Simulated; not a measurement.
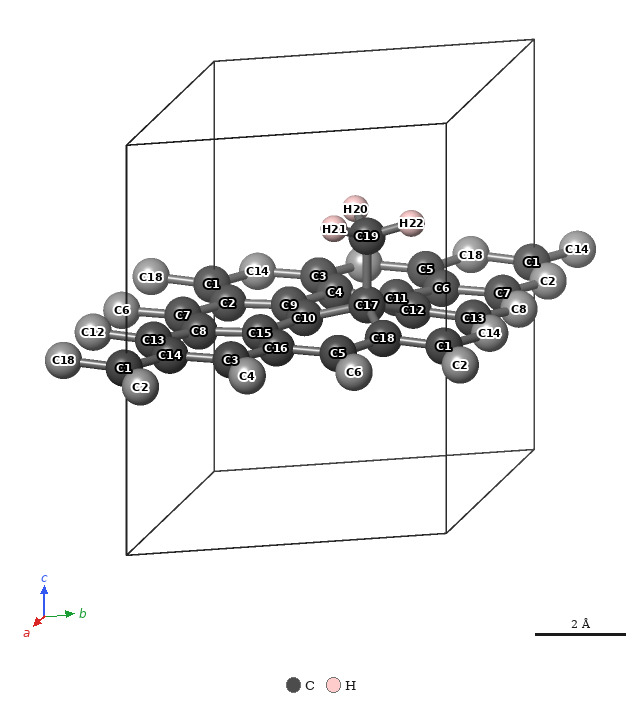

The structure as given in the input (ball-and-stick view of the cell of the calculation, with the vacuum cut short, seen slightly off an axis; neighbours outside the cell are drawn fainter; atoms are numbered from 1 in the order of the input).

**Run report: C19H3, molecular dynamics (part 1 of 4)**

System: C19H3 (slab, 22 atoms in the cell).
Method: DFT PBE, scalar-relativistic, plane waves, PAW, spin-polarised.

It belongs to a series of runs on one base structure; here: dynamics from the start. Figures and captions count atoms from 1; the log counts them from 0 in places.

### Output
```
Warning: md: disabling space-group detection — thermal motion breaks the input geometry's symmetry, so no spatial operation reduces the k-mesh or symmetrises the density; time reversal is kept, so that k and −k are solved as one point where they differ and the mesh holds both, and exact exchange and, on two spinor components, a DFT+U term hold to it where the run has them: on two components no moment then forms, and a state that bears one, which a typed moment (crystal.atoms[].spin; refused beside efield: under a hybrid functional) reaches, can lie lower, under hf by electronvolts; crystal.symmetry.detect: false (a key that needs symmetry detection or time reversal refuses this as the deck is read) with time_reversal: false beside it drops time reversal too
Engine: dft, aarch64-unknown-linux-gnu
Pseudopotentials: kind: paw
Pseudopotential: C, paw, valence charge 4, recommended cutoff 420 eV (normal), C.paw
Pseudopotential: H, paw, valence charge 1, recommended cutoff 420 eV (normal), H.paw
Functional definition: PBE
  parameter kappa = 0.804
  parameter beta = 0.06672455060314922
  exchange = pbe_x(kappa = kappa, mu = beta*pi^2/3)
  correlation = pbe_c(beta = beta)
Crystal: 22 atoms, lattice volume = 521.377 Å³
Basis set: ecut = 420 eV, 10225 PW (Γ), exchange–correlation on 100×100×150 points (8 copies of the dense FFT grid, shifted against one another)
Bands: 62, of which v1, the nominal top of the filled ones, is band 40 counted from 1 (39 counted from 0)
Symmetry: 1 space group operations
k-points: 4
Non-local potential: C, projectors of the file, l = 0: 2, l = 1: 2, l = 2: 1
Non-local potential: H, projectors of the file, l = 0: 2, l = 1: 1
PAW form: soft (Blöchl's): semilocal exchange-correlation on the pseudo side does not see the compensation charge
PAW one-centre angular grid: C, 110 points (default); XC on 64 Gauss nodes
PAW one-centre angular grid: H, 110 points (default); XC on 64 Gauss nodes
Initial density: superposition of atomic densities (neutral atoms: chi_scale 0, normalization atom)
Starting moments: Σ|m| = 0.51 μB on 6 of 22 sites
Initial wavefunctions: pseudopotential atomic-orbital guess
Functional: x = pbe(κ = 0.804, μ = 0.2195149727645171), c = pbe(β = 0.06672455060314922)
SCF iter   1: F=—  HF=-4826.124662 eV  |F-HF|=—  |Δ(HF+E_count)|=         —  Δρ=3.93e-2 (↑3.93e-2 ↓3.86e-2)  dr2=3.04e1  dr2_m=7.85e-3  M=-0.402 μB ∫|m|=0.447 μB  β_m=0.30  ethr=3.10e-3  ⟨swp⟩=8.5  Hψ=2805  notcnv=0  defer=62
preconditioner: auto → LDOS  [metal: Δε(μ)=0.006 eV  Ē_g=16.233 eV  σ=0.050 eV  W_gap=0.03  n_scr=72 (ndim 8)  ℏωp=14.5 eV  f_vac=0.563  D(μ)=11.17/eV (n_scr^D=60)]
spin=Collinear: LDOS preconditioning applied to the charge; magnetization (m = ρ↑ − ρ↓) channel mixes plain (no charge-response kernel on spin).
SCF iter   2: F=—  HF=-4819.675950 eV  |F-HF|=—  |Δ(HF+E_count)|=    6.45e0  Δρ=2.58e-2 (↑2.58e-2 ↓2.55e-2)  dr2=1.43e1  dr2_m=6.28e-3  M=-0.468 μB ∫|m|=0.528 μB  β_m=1.00  ethr=3.10e-3  ⟨swp⟩=2.0  Hψ=919  notcnv=0  defer=136
SCF iter   3: F=—  HF=-4814.146963 eV  |F-HF|=—  |Δ(HF+E_count)|=    5.53e0  Δρ=8.22e-3 (↑6.97e-3 ↓8.22e-3)  dr2=9.52e-1  dr2_m=6.79e-3  M=-0.679 μB ∫|m|=0.801 μB  β_m=1.00  ethr=3.10e-3  ⟨swp⟩=3.2  Hψ=770  notcnv=0  defer=136
SCF iter   4: F=—  HF=-4814.197236 eV  |F-HF|=—  |Δ(HF+E_count)|=   5.03e-2  Δρ=5.06e-3 (↑3.83e-3 ↓5.06e-3)  dr2=2.61e-1  dr2_m=9.83e-3  M=-0.923 μB ∫|m|=1.148 μB  β_m=1.00  ethr=1.20e-3  ⟨swp⟩=3.5  Hψ=886  notcnv=0  defer=132
SCF iter   5: F=—  HF=-4814.298735 eV  |F-HF|=—  |Δ(HF+E_count)|=   1.01e-1  Δρ=2.54e-3 (↑2.07e-3 ↓2.54e-3)  dr2=7.08e-2  dr2_m=7.34e-3  M=-1.086 μB ∫|m|=1.464 μB  β_m=1.00  ethr=3.30e-4  ⟨swp⟩=2.5  Hψ=584  notcnv=0  defer=132
SCF iter   6: F=—  HF=-4814.316116 eV  |F-HF|=—  |Δ(HF+E_count)|=   1.74e-2  Δρ=1.13e-3 (↑1.13e-3 ↓1.06e-3)  dr2=1.15e-2  dr2_m=2.99e-3  M=-1.119 μB ∫|m|=1.677 μB  β_m=1.00  ethr=8.96e-5  ⟨swp⟩=2.2  Hψ=659  notcnv=0  defer=132
SCF iter   7: F=—  HF=-4814.322094 eV  |F-HF|=—  |Δ(HF+E_count)|=   5.98e-3  Δρ=6.99e-4 (↑6.99e-4 ↓5.64e-4)  dr2=1.79e-3  dr2_m=1.42e-3  M=-1.095 μB ∫|m|=1.816 μB  β_m=0.30  ethr=1.45e-5  ⟨swp⟩=2.0  Hψ=693  notcnv=0  defer=132
Mixer restart at iter 7: flushing history
spin-set hold released at iteration 7 (site moments contracting): the magnetisation degrees of freedom join the quasi-Newton model from the next iteration; the mixer history was flushed
SCF iter   8: F=—  HF=-4814.324732 eV  |F-HF|=—  |Δ(HF+E_count)|=   2.64e-3  Δρ=6.05e-4 (↑6.05e-4 ↓5.10e-4)  dr2=7.62e-4  dr2_m=1.25e-3  M=-1.086 μB ∫|m|=1.849 μB  β_m=0.62  ethr=2.27e-6  ⟨swp⟩=2.0  Hψ=452  notcnv=0  defer=132
SCF iter   9: F=—  HF=-4814.329758 eV  |F-HF|=—  |Δ(HF+E_count)|=   5.03e-3  Δρ=3.18e-4 (↑3.18e-4 ↓3.01e-4)  dr2=9.98e-5  dr2_m=4.44e-4  M=-1.050 μB ∫|m|=1.974 μB  β_m=0.82  ethr=9.65e-7  ⟨swp⟩=2.8  Hψ=728  notcnv=0  defer=132
SCF iter  10: F=—  HF=-4814.330511 eV  |F-HF|=—  |Δ(HF+E_count)|=   7.53e-4  Δρ=1.65e-4 (↑1.65e-4 ↓1.59e-4)  dr2=2.35e-4  dr2_m=9.64e-5  M=-1.033 μB ∫|m|=2.041 μB  β_m=0.83  ethr=1.26e-7  ⟨swp⟩=3.0  Hψ=1033  notcnv=0  defer=132
SCF iter  11: F=—  HF=-4814.330718 eV  |F-HF|=—  |Δ(HF+E_count)|=   2.07e-4  Δρ=7.00e-5 (↑6.30e-5 ↓7.00e-5)  dr2=1.25e-4  dr2_m=2.55e-6  M=-1.025 μB ∫|m|=2.085 μB  β_m=0.66  ethr=1.26e-7  ⟨swp⟩=3.0  Hψ=877  notcnv=0  defer=132
SCF iter  12: F=—  HF=-4814.330688 eV  |F-HF|=—  |Δ(HF+E_count)|=   3.00e-5  Δρ=1.47e-5 (↑1.47e-5 ↓1.43e-5)  dr2=1.01e-6  dr2_m=7.44e-7  M=-1.024 μB ∫|m|=2.090 μB  β_m=0.72  ethr=1.26e-7  ⟨swp⟩=2.0  Hψ=660  notcnv=0  defer=132
SCF iter  13: F=—  HF=-4814.330698 eV  |F-HF|=—  |Δ(HF+E_count)|=   1.05e-5  Δρ=7.02e-6 (↑7.02e-6 ↓5.62e-6)  dr2=3.27e-7  dr2_m=1.42e-7  M=-1.024 μB ∫|m|=2.091 μB  β_m=0.74  ethr=1.27e-9  ⟨swp⟩=2.0  Hψ=685  notcnv=0  defer=132
SCF iter  14: F=—  HF=-4814.330699 eV  |F-HF|=—  |Δ(HF+E_count)|=   2.52e-7  Δρ=3.50e-6 (↑2.79e-6 ↓3.50e-6)  dr2=1.82e-7  dr2_m=2.84e-8  M=-1.024 μB ∫|m|=2.091 μB  β_m=0.69  ethr=4.14e-10  ⟨swp⟩=2.0  Hψ=680  notcnv=0  defer=132
iter 15 did not close the SCF: its close was put off for a magnetic moment that had not settled (scf_convergence_deferred on its scf_iter line)
SCF iter  15: F=-4814.330699 eV  HF=-4814.330699 eV  |F-HF|=9.52e-9  |Δ(HF+E_count)|=   4.17e-9  Δρ=1.54e-6 (↑1.54e-6 ↓1.45e-6)  dr2=2.08e-8  dr2_m=7.41e-9  M=-1.024 μB ∫|m|=2.091 μB  β_m=0.67  ethr=1.27e-10  ⟨swp⟩=2.5  Hψ=1458  notcnv=0
iter 16 did not close the SCF: its close was put off for a magnetic moment that had not settled (scf_convergence_deferred on its scf_iter line)
SCF iter  16: F=-4814.330699 eV  HF=-4814.330699 eV  |F-HF|=3.07e-10  |Δ(HF+E_count)|=   3.62e-9  Δρ=6.57e-7 (↑5.01e-7 ↓6.57e-7)  dr2=1.37e-9  dr2_m=1.40e-9  M=-1.024 μB ∫|m|=2.091 μB  β_m=0.69  ethr=2.63e-11  ⟨swp⟩=2.0  Hψ=1377  notcnv=0
SCF iter  17: F=-4814.330699 eV  HF=-4814.330699 eV  |F-HF|=1.46e-11  |Δ(HF+E_count)|=   1.55e-9  Δρ=2.41e-7 (↑2.41e-7 ↓1.79e-7)  dr2=2.16e-10  dr2_m=1.69e-10  M=-1.024 μB ∫|m|=2.091 μB  ethr=1.73e-12  ⟨swp⟩=1.0  Hψ=1210  notcnv=0
SCF 1 converged in 17 iterations: F = -4814.330699 eV  dr2 = 2.16e-10
  greatest PAW one-centre occupation: 0.676 electrons in one spin orbital (limit 2), on the C atom at site 9 (counted from 0), in its partial waves of l = 0
md step     0: t =     0.00 fs  T =  1145.5 K  F+E_penalty+E_count = -4814.33069860 eV  E_kin = 3.257352 eV  (17 SCF iters)
Initial density: handed on by an earlier stage of this run
Starting moments: Σ|m| = 0.51 μB on 6 of 22 sites; this step starts from the density that it was given
Initial wavefunctions: those handed on with the density
iter 1 solved again at ethr=1.89e-5 eV; its pass at ethr=3.10e-3 eV (dr2=1.50e-2 eV) is discarded
SCF iter   1: F=—  HF=-4814.297022 eV  |F-HF|=—  |Δ(HF+E_count)|=         —  Δρ=1.04e-3 (↑1.04e-3 ↓1.02e-3)  dr2=1.52e-2  dr2_m=1.15e-4  M=-1.021 μB ∫|m|=2.086 μB  β_m=0.30  ethr=1.89e-5  ⟨swp⟩=5.6  Hψ=2189  notcnv=0  defer=1
preconditioner: auto → Resta (q_TF=auto, 1.992 Å⁻¹)  ε∞=2.0  [insulator: Δε(μ)=0.248 eV  Ē_g=14.367 eV  σ=0.050 eV  W_gap=0.85  n_scr=72 (ndim 8)  ℏωp=14.5 eV  f_vac=0.611  D(μ)=1.05/eV (n_scr^D=2)  ε∞_Penn≈2.0  vacuum switching on, ρ_ref=1.5e-2 e/Å³]
spin=Collinear: Resta preconditioning applied to the charge; magnetization (m = ρ↑ − ρ↓) channel mixes plain (no charge-response kernel on spin).
SCF iter   2: F=—  HF=-4814.294124 eV  |F-HF|=—  |Δ(HF+E_count)|=   2.90e-3  Δρ=6.57e-4 (↑6.57e-4 ↓6.46e-4)  dr2=4.31e-3  dr2_m=6.17e-5  M=-1.022 μB ∫|m|=2.087 μB  β_m=0.46  ethr=1.89e-5  ⟨swp⟩=2.0  Hψ=730  notcnv=0
SCF iter   3: F=—  HF=-4814.293402 eV  |F-HF|=—  |Δ(HF+E_count)|=   7.22e-4  Δρ=2.00e-4 (↑2.00e-4 ↓1.95e-4)  dr2=2.92e-4  dr2_m=1.10e-5  M=-1.023 μB ∫|m|=2.087 μB  β_m=0.54  ethr=5.46e-6  ⟨swp⟩=2.8  Hψ=847  notcnv=0
[...]
  greatest PAW one-centre occupation: 0.677 electrons in one spin orbital (limit 2), on the C atom at site 8 (counted from 0), in its partial waves of l = 0
md step     1: t =     0.50 fs  T =  1134.4 K  F+E_penalty+E_count = -4814.29323134 eV  E_kin = 3.225970 eV  (9 SCF iters)
[... from here on the SCF iterations and repeated set-up lines of each step are left out, up to the last step ...]
md step     2: t =     1.00 fs  T =  1110.0 K  F+E_penalty+E_count = -4814.18291678 eV  E_kin = 3.156558 eV  (9 SCF iters)
md step     3: t =     1.50 fs  T =  1064.5 K  F+E_penalty+E_count = -4814.00589821 eV  E_kin = 3.027115 eV  (9 SCF iters)
md step     4: t =     2.00 fs  T =   992.4 K  F+E_penalty+E_count = -4813.77237251 eV  E_kin = 2.822093 eV  (9 SCF iters)
md step     5: t =     2.50 fs  T =   850.6 K  F+E_penalty+E_count = -4813.50453119 eV  E_kin = 2.418827 eV  (9 SCF iters)
md step     6: t =     3.00 fs  T =   752.3 K  F+E_penalty+E_count = -4813.21842883 eV  E_kin = 2.139258 eV  (9 SCF iters)
md step     7: t =     3.50 fs  T =   661.5 K  F+E_penalty+E_count = -4812.92428140 eV  E_kin = 1.881153 eV  (9 SCF iters)
md step     8: t =     4.00 fs  T =   586.8 K  F+E_penalty+E_count = -4812.63623579 eV  E_kin = 1.668632 eV  (9 SCF iters)
md step     9: t =     4.50 fs  T =   538.8 K  F+E_penalty+E_count = -4812.36807074 eV  E_kin = 1.532308 eV  (9 SCF iters)
md step    10: t =     5.00 fs  T =   480.9 K  F+E_penalty+E_count = -4812.13925689 eV  E_kin = 1.367564 eV  (9 SCF iters)
md step    11: t =     5.50 fs  T =   412.7 K  F+E_penalty+E_count = -4811.96128661 eV  E_kin = 1.173721 eV  (9 SCF iters)
md step    12: t =     6.00 fs  T =   387.1 K  F+E_penalty+E_count = -4811.83287002 eV  E_kin = 1.100786 eV  (9 SCF iters)
md step    13: t =     6.50 fs  T =   370.5 K  F+E_penalty+E_count = -4811.75745648 eV  E_kin = 1.053599 eV  (9 SCF iters)
md step    14: t =     7.00 fs  T =   381.1 K  F+E_penalty+E_count = -4811.74424263 eV  E_kin = 1.083617 eV  (9 SCF iters)
md step    15: t =     7.50 fs  T =   383.0 K  F+E_penalty+E_count = -4811.78724807 eV  E_kin = 1.089245 eV  (9 SCF iters)
md step    16: t =     8.00 fs  T =   458.0 K  F+E_penalty+E_count = -4811.88163028 eV  E_kin = 1.302438 eV  (9 SCF iters)
md step    17: t =     8.50 fs  T =   500.9 K  F+E_penalty+E_count = -4812.00863544 eV  E_kin = 1.424439 eV  (9 SCF iters)
md step    18: t =     9.00 fs  T =   557.3 K  F+E_penalty+E_count = -4812.14274395 eV  E_kin = 1.584946 eV  (9 SCF iters)
md step    19: t =     9.50 fs  T =   579.3 K  F+E_penalty+E_count = -4812.26710649 eV  E_kin = 1.647461 eV  (9 SCF iters)
md step    20: t =    10.00 fs  T =   641.4 K  F+E_penalty+E_count = -4812.38031356 eV  E_kin = 1.824061 eV  (9 SCF iters)
md step    21: t =    10.50 fs  T =   665.1 K  F+E_penalty+E_count = -4812.48246156 eV  E_kin = 1.891387 eV  (9 SCF iters)
md step    22: t =    11.00 fs  T =   704.8 K  F+E_penalty+E_count = -4812.56473439 eV  E_kin = 2.004124 eV  (9 SCF iters)
md step    23: t =    11.50 fs  T =   740.9 K  F+E_penalty+E_count = -4812.61513888 eV  E_kin = 2.106891 eV  (9 SCF iters)
md step    24: t =    12.00 fs  T =   781.2 K  F+E_penalty+E_count = -4812.62972482 eV  E_kin = 2.221508 eV  (8 SCF iters)
md step    25: t =    12.50 fs  T =   763.1 K  F+E_penalty+E_count = -4812.61139166 eV  E_kin = 2.169927 eV  (9 SCF iters)
md step    26: t =    13.00 fs  T =   741.0 K  F+E_penalty+E_count = -4812.56756965 eV  E_kin = 2.107202 eV  (10 SCF iters)
md step    27: t =    13.50 fs  T =   693.0 K  F+E_penalty+E_count = -4812.51037521 eV  E_kin = 1.970814 eV  (10 SCF iters)
md step    28: t =    14.00 fs  T =   678.3 K  F+E_penalty+E_count = -4812.44324312 eV  E_kin = 1.928944 eV  (9 SCF iters)
md step    29: t =    14.50 fs  T =   661.6 K  F+E_penalty+E_count = -4812.36793047 eV  E_kin = 1.881274 eV  (10 SCF iters)
md step    30: t =    15.00 fs  T =   666.1 K  F+E_penalty+E_count = -4812.29232948 eV  E_kin = 1.894190 eV  (10 SCF iters)
md step    31: t =    15.50 fs  T =   617.6 K  F+E_penalty+E_count = -4812.22639075 eV  E_kin = 1.756242 eV  (10 SCF iters)
md step    32: t =    16.00 fs  T =   636.2 K  F+E_penalty+E_count = -4812.17999260 eV  E_kin = 1.809099 eV  (10 SCF iters)
md step    33: t =    16.50 fs  T =   567.8 K  F+E_penalty+E_count = -4812.15055215 eV  E_kin = 1.614635 eV  (10 SCF iters)
md step    34: t =    17.00 fs  T =   584.1 K  F+E_penalty+E_count = -4812.14037534 eV  E_kin = 1.661020 eV  (10 SCF iters)
md step    35: t =    17.50 fs  T =   606.5 K  F+E_penalty+E_count = -4812.14477069 eV  E_kin = 1.724781 eV  (10 SCF iters)
md step    36: t =    18.00 fs  T =   667.3 K  F+E_penalty+E_count = -4812.15238511 eV  E_kin = 1.897752 eV  (10 SCF iters)
md step    37: t =    18.50 fs  T =   660.8 K  F+E_penalty+E_count = -4812.15610909 eV  E_kin = 1.879041 eV  (11 SCF iters)
md step    38: t =    19.00 fs  T =   670.2 K  F+E_penalty+E_count = -4812.15358959 eV  E_kin = 1.905950 eV  (11 SCF iters)
md step    39: t =    19.50 fs  T =   653.1 K  F+E_penalty+E_count = -4812.14712366 eV  E_kin = 1.857251 eV  (11 SCF iters)
md step    40: t =    20.00 fs  T =   659.5 K  F+E_penalty+E_count = -4812.14071572 eV  E_kin = 1.875330 eV  (11 SCF iters)
md step    41: t =    20.50 fs  T =   625.9 K  F+E_penalty+E_count = -4812.13978717 eV  E_kin = 1.779750 eV  (11 SCF iters)
md step    42: t =    21.00 fs  T =   615.2 K  F+E_penalty+E_count = -4812.14657420 eV  E_kin = 1.749502 eV  (11 SCF iters)
md step    43: t =    21.50 fs  T =   602.3 K  F+E_penalty+E_count = -4812.16959804 eV  E_kin = 1.712811 eV  (11 SCF iters)
md step    44: t =    22.00 fs  T =   651.3 K  F+E_penalty+E_count = -4812.22178441 eV  E_kin = 1.852015 eV  (11 SCF iters)
md step    45: t =    22.50 fs  T =   731.5 K  F+E_penalty+E_count = -4812.29312675 eV  E_kin = 2.080149 eV  (10 SCF iters)
md step    46: t =    23.00 fs  T =   742.5 K  F+E_penalty+E_count = -4812.36376704 eV  E_kin = 2.111377 eV  (11 SCF iters)
md step    47: t =    23.50 fs  T =   759.0 K  F+E_penalty+E_count = -4812.42129792 eV  E_kin = 2.158299 eV  (11 SCF iters)
md step    48: t =    24.00 fs  T =   774.9 K  F+E_penalty+E_count = -4812.45787015 eV  E_kin = 2.203578 eV  (11 SCF iters)
md step    49: t =    24.50 fs  T =   759.9 K  F+E_penalty+E_count = -4812.46681448 eV  E_kin = 2.160881 eV  (10 SCF iters)
md step    50: t =    25.00 fs  T =   762.3 K  F+E_penalty+E_count = -4812.45126180 eV  E_kin = 2.167808 eV  (10 SCF iters)
md step    51: t =    25.50 fs  T =   774.3 K  F+E_penalty+E_count = -4812.41958649 eV  E_kin = 2.201787 eV  (10 SCF iters)
md step    52: t =    26.00 fs  T =   774.3 K  F+E_penalty+E_count = -4812.38200854 eV  E_kin = 2.201862 eV  (10 SCF iters)
md step    53: t =    26.50 fs  T =   763.8 K  F+E_penalty+E_count = -4812.34564553 eV  E_kin = 2.171940 eV  (10 SCF iters)
md step    54: t =    27.00 fs  T =   772.0 K  F+E_penalty+E_count = -4812.31884939 eV  E_kin = 2.195273 eV  (10 SCF iters)
md step    55: t =    27.50 fs  T =   764.7 K  F+E_penalty+E_count = -4812.30986588 eV  E_kin = 2.174733 eV  (10 SCF iters)
md step    56: t =    28.00 fs  T =   762.5 K  F+E_penalty+E_count = -4812.32141370 eV  E_kin = 2.168363 eV  (10 SCF iters)
md step    57: t =    28.50 fs  T =   762.6 K  F+E_penalty+E_count = -4812.34175748 eV  E_kin = 2.168578 eV  (10 SCF iters)
md step    58: t =    29.00 fs  T =   792.9 K  F+E_penalty+E_count = -4812.35831133 eV  E_kin = 2.254860 eV  (10 SCF iters)
md step    59: t =    29.50 fs  T =   760.4 K  F+E_penalty+E_count = -4812.36442021 eV  E_kin = 2.162315 eV  (10 SCF iters)
preconditioner: auto → Resta (q_TF=auto, 1.992 Å⁻¹)  ε∞=2.0  [insulator: Δε(μ)=0.267 eV  Ē_g=14.194 eV  σ=0.050 eV  W_gap=0.87  n_scr=72 (ndim 8)  ℏωp=14.5 eV  f_vac=0.607  D(μ)=0.95/eV (n_scr^D=2)  ε∞_Penn≈2.0  vacuum switching on, ρ_ref=1.5e-2 e/Å³]
spin=Collinear: Resta preconditioning applied to the charge; magnetization (m = ρ↑ − ρ↓) channel mixes plain (no charge-response kernel on spin).
[...]
SCF iter   8: F=-4812.364200 eV  HF=-4812.364200 eV  |F-HF|=2.20e-9  |Δ(HF+E_count)|=   1.95e-8  Δρ=1.10e-6 (↑1.10e-6 ↓1.01e-6)  dr2=3.33e-9  dr2_m=4.81e-9  M=-1.016 μB ∫|m|=2.075 μB  β_m=0.87  ethr=4.23e-11  ⟨swp⟩=2.0  Hψ=1571  notcnv=0
iter 9 did not close the SCF: its close was put off for a magnetic moment that had not settled (scf_convergence_deferred on its scf_iter line)
SCF iter   9: F=-4812.364200 eV  HF=-4812.364200 eV  |F-HF|=1.71e-9  |Δ(HF+E_count)|=   8.89e-9  Δρ=5.98e-7 (↑5.98e-7 ↓3.83e-7)  dr2=2.95e-9  dr2_m=7.71e-10  M=-1.016 μB ∫|m|=2.075 μB  β_m=0.82  ethr=4.21e-12  ⟨swp⟩=1.0  Hψ=1571  notcnv=0
SCF iter  10: F=-4812.364200 eV  HF=-4812.364200 eV  |F-HF|=4.63e-10  |Δ(HF+E_count)|=  7.75e-10  Δρ=3.38e-7 (↑1.88e-7 ↓3.38e-7)  dr2=8.41e-10  dr2_m=2.33e-10  M=-1.016 μB ∫|m|=2.075 μB  ethr=3.73e-12  ⟨swp⟩=1.0  Hψ=1323  notcnv=0
SCF 61 converged in 10 iterations: F = -4812.364200 eV  dr2 = 8.41e-10
  greatest PAW one-centre occupation: 0.688 electrons in one spin orbital (limit 2), on the C atom at site 10 (counted from 0), in its partial waves of l = 0
md step    60: t =    30.00 fs  T =   766.9 K  F+E_penalty+E_count = -4812.36419974 eV  E_kin = 2.180768 eV  (10 SCF iters)
```

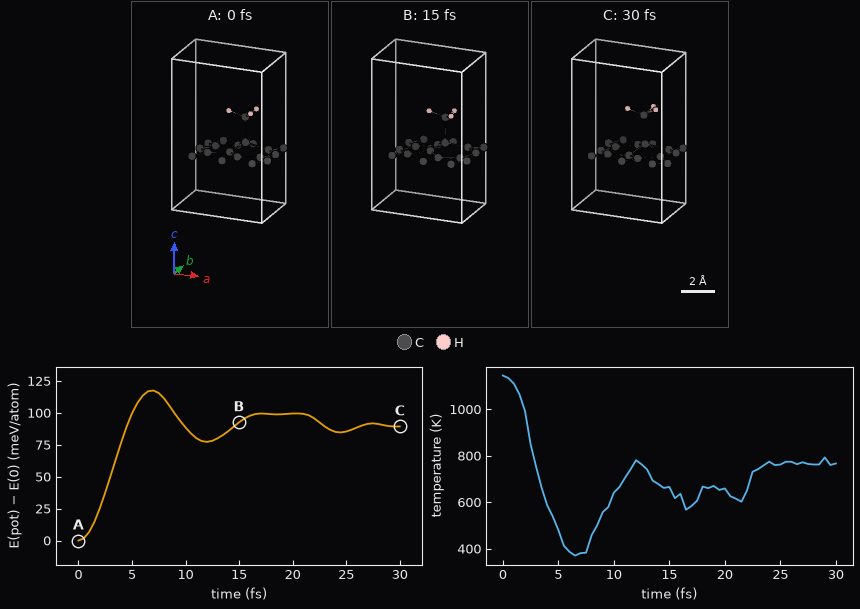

Frames of the molecular dynamics (ball-and-stick, simulation cell, with the vacuum cut short, seen slightly off an axis) above the curves, on which the letters mark them. The trajectory kept here has 61 frames over 30 fs. The temperature starts at 1145 K, ranges from 371 to 1145 K and averages 700 K over the second half. The potential energy ends 89.4 meV/atom above its first value. With the common drift removed, the root-mean-square displacement is 0.16 Å, and H21 has moved furthest (0.45 Å).

```
SCF converged after 10 iterations
Magnetization: -1.0159 μB (38.9920 up, 40.0080 down)
Absolute magnetization: 2.0750 μB (∫|ρ↑−ρ↓|, with the PAW one-centre terms)
Spin contamination: 0.2101 ħ² per cell (⟨S²⟩ above its minimum at these occupations)
Per-site moments (μB) at R_I (Å): [(0.034131408133693183, 0.568560263795832), (-0.04703670427789016, 0.5836443198493856), (0.0268188732668997, 0.5905463244448027), (-0.072266174948823, 0.5699165784296868), (0.03015132732348069, 0.5621978913803577), (-0.03566733228591086, 0.5712251789336351), (0.018871470097105866, 0.5782729862833422), (-0.03675399870923767, 0.5787539485134979), (0.029433939036755855, 0.5489215183408115), (-0.08044201999102761, 0.5489215183408115), (0.03490500970175564, 0.5699165784296868), (-0.07112350346348828, 0.567232409030369), (0.03362409963052331, 0.567232409030369), (-0.06927996751826279, 0.568560263795832), (0.04248557881644219, 0.5787539485134979), (-0.07614256040297425, 0.593069568338488), (0.015600917032577254, 0.6092566667315209), (-0.07413348282741808, 0.5621978913803577), (-0.03518650073552767, 0.44577508014775524), (-0.0008980781683025059, 0.44577508014775524), (-0.0007423261430443407, 0.45735339796766344), (0.0004004055780497867, 0.45018428428412355)]
Free energy (F): -4812.364200 eV
```

Cost: the PBE dynamics run behind this (22 atoms in its input) took 22 min of wall time on one thread of Arm Neoverse V1, with a peak memory of 0.87 GiB. Command: `dft run input.yaml --threads 1 --pin off --max-ram 3072MiB --backend cpu --events-out ev --progress --plain --runs-dir out`. The host was shared with other jobs. The program was a development build.
